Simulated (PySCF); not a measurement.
# Br2 (bromine) at SCS-MP2/aug-cc-pVTZ

What is the vertical ionisation energy of Br2 (bromine) at SCS-MP2/aug-cc-pVTZ? 

The calculation is run with PySCF 2.14.0.

4 further runs of the same task are left out: 4 set aside as unsound or not needed. Runs told in other sessions of the task aren't counted.

### Step 1. The system as given

Br2: 2 atoms, total charge 0, spin state singlet. SMILES: `BrBr`. Geometry: relaxed at GFN2-xTB.

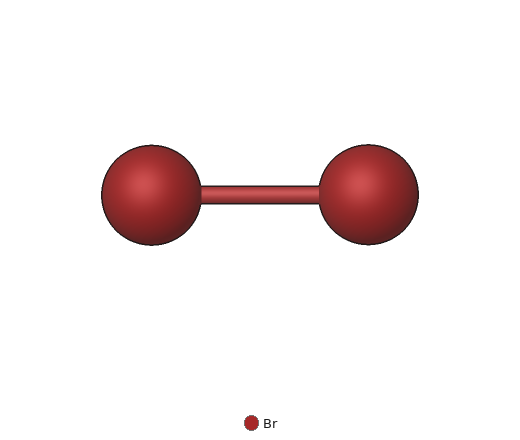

The structure, seen from a chosen angle (bromine red).

### Step 2. A single-point energy at SCS-MP2/aug-cc-pVTZ

File job.py:

```python
# BrBr
from pyscf import gto, scf, mp

molecule = gto.M(
    atom=[
    ('Br', (0.973120, -0.325440, 0.498590)),
    ('Br', (-0.973120, 0.325440, -0.498590)),
],
    charge=0,
    verbose=3,
    basis='aug-cc-pvtz',
    max_memory=1860,
)

mf = scf.RHF(molecule)
mf.conv_tol = 1e-10
mf.kernel()
if not mf.converged:
    mf = mf.newton().run(mf.mo_coeff, mf.mo_occ)

pt = mp.MP2(mf, frozen=18).run()
energy = mf.e_tot + 1.2 * pt.e_corr_os + pt.e_corr_ss / 3
print(f'total energy: {energy:.8f} hartree')
```

Launch:

```console
OMP_NUM_THREADS=1 python job.py
```

Log:

```text
converged SCF energy = -5144.91593024692
E(RMP2) = -5145.37847294006  E_corr = -0.46254269314788
E(SCS-RMP2) = -5145.35352308305  E_corr = -0.437592836137917
total energy: -5145.35352308 hartree
```

It took 6 s on 1 thread of Arm Neoverse V2, shared host; peak memory 0.39 GiB.

### Step 3. The doublet cation at the same level

File run.py:

```python
from pyscf import gto, scf, mp

mol = gto.Mole()
mol.atom = '''
Br     1.838930    -0.614992     0.942199
Br    -1.838930     0.614992    -0.942199
'''
mol.basis = 'aug-cc-pvtz'
mol.verbose = 3
mol.max_memory = 1860
mol.charge = 1
mol.spin = 1
mol.unit = 'bohr'
mol.build()

hf = scf.UHF(mol)
hf.conv_tol = 1e-10
hf.kernel()
if not hf.converged:
    hf = hf.newton().run(hf.mo_coeff, hf.mo_occ)

pt = mp.MP2(hf, frozen=18).run()
e_tot = hf.e_tot + 1.2 * pt.e_corr_os + pt.e_corr_ss / 3
print('E = %.10f Eh' % e_tot)
```

Launch:

```console
OMP_NUM_THREADS=1 python run.py
```

Log:

```text
converged SCF energy = -5144.53963186806  <S^2> = 0.77334568  2S+1 = 2.023211
E(UMP2) = -5144.98683978571  E_corr = -0.447207917650903
E(SCS-UMP2) = -5144.96140259828  E_corr = -0.421770730220439
E = -5144.9614025983 Eh
```

It took 9 s on 1 thread of Arm Neoverse V2, shared host; peak memory 0.41 GiB.

### Step 4. What came out

At SCS-MP2/aug-cc-pVTZ, 18 core orbitals frozen:

| quantity | value |
| --- | --- |
| singlet Br2: total energy | -5145.35352 Eh |
| singlet Br2: dipole moment (Hartree–Fock density) | 0.00 D |
| singlet Br2: HOMO energy (Hartree–Fock orbitals) | -11.05 eV |
| singlet Br2: LUMO energy (Hartree–Fock orbitals) | -0.08 eV |
| singlet Br2: HOMO–LUMO gap (Hartree–Fock orbitals) | 10.97 eV |
| singlet Br2: correlation energy (18 core orbitals frozen) | -437.6 mEh |
| doublet cation: total energy | -5144.96140 Eh |
| doublet cation: HOMO energy (Hartree–Fock orbitals) (highest over α and β) | -18.18 eV |
| doublet cation: LUMO energy (Hartree–Fock orbitals) (lowest over α and β) | -9.48 eV |
| doublet cation: correlation energy (18 core orbitals frozen) | -421.8 mEh |
| doublet cation: ⟨S²⟩ of the reference determinant | 0.773 |
| vertical ionisation energy (to the doublet cation) | 10.670 eV |

What this shows: The vertical ionisation energy comes to 10.67 eV (1030 kJ/mol).
